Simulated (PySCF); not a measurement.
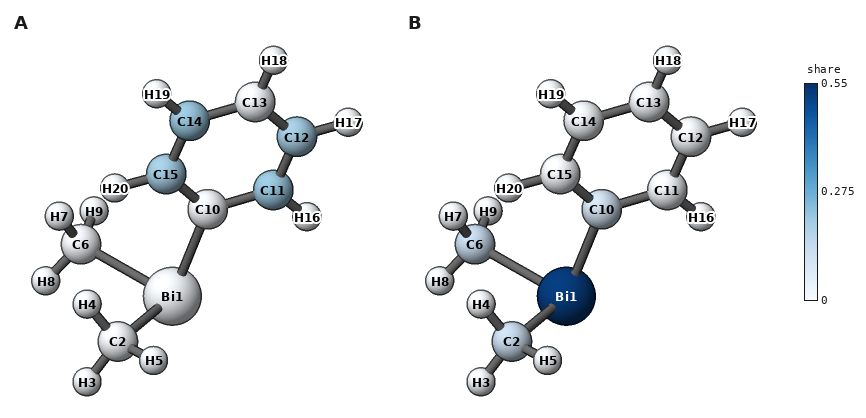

Each panel colours the atoms by their Löwdin share in one orbital (up to four of the largest shares; other atoms are shown as zero). Computed geometry: PBE0-D3(BJ)/def2-SVP optimisation. No frequency run is at hand to confirm it as a minimum. Computed with B3LYP/def2-SVPD, core potentials on Bi (PySCF 2.14.0).

The panels show the HOMO−2, HOMO, in some order. Which is which?

A: HOMO−2, −7.05 eV; C14 0.21, C11 0.21, C15 0.19, C12 0.19
B: HOMO, −6.59 eV; Bi1 0.52, C6 0.12, C2 0.12, C10 0.10

Run time: the TDDFT B3LYP/def2-SVPD run behind this (20 atoms in its input) took 1.8 min of wall time on one thread of Arm Neoverse V1, with a peak memory of 1.4 GiB. The host was shared, so the time is rough.
